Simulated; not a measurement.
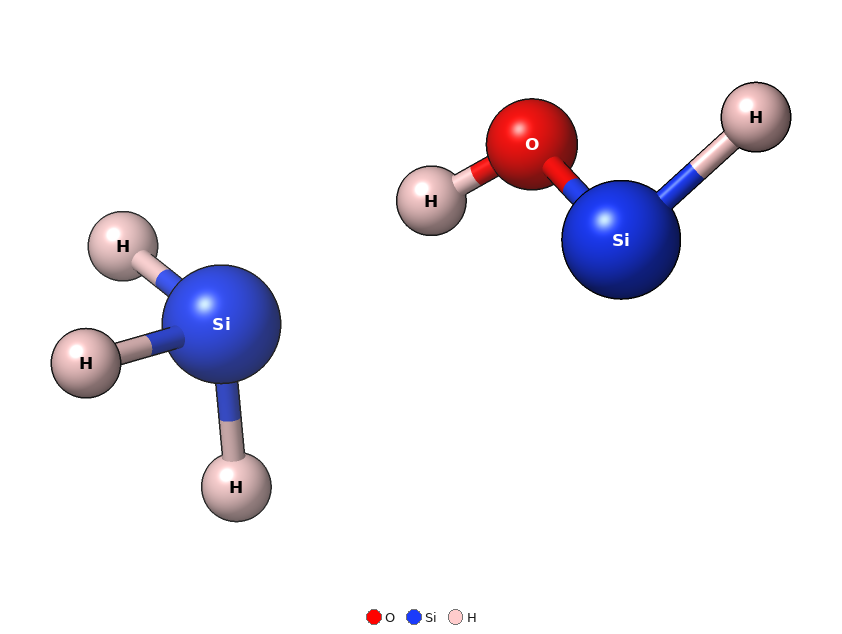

The species has charge −1 and is a spin singlet. Computed geometry: PBE0-D4/def2-TZVPD optimisation. No frequency run is at hand to confirm it as a minimum. Method: RKS PBE0-D4/def2-TZVPPD.

> Give the HOMO energy (Kohn–Sham orbital) at this level.

−0.89 eV.

> Estimate the dispersion correction.

−13.8 kJ/mol.

Run time: a run of the PBE0-D4/def2-TZVPPD calculation behind this (8 atoms in its input) took 4 s of wall time on 2 threads of Intel Xeon Platinum 8259CL. The host was shared with other jobs. The program was a development build.
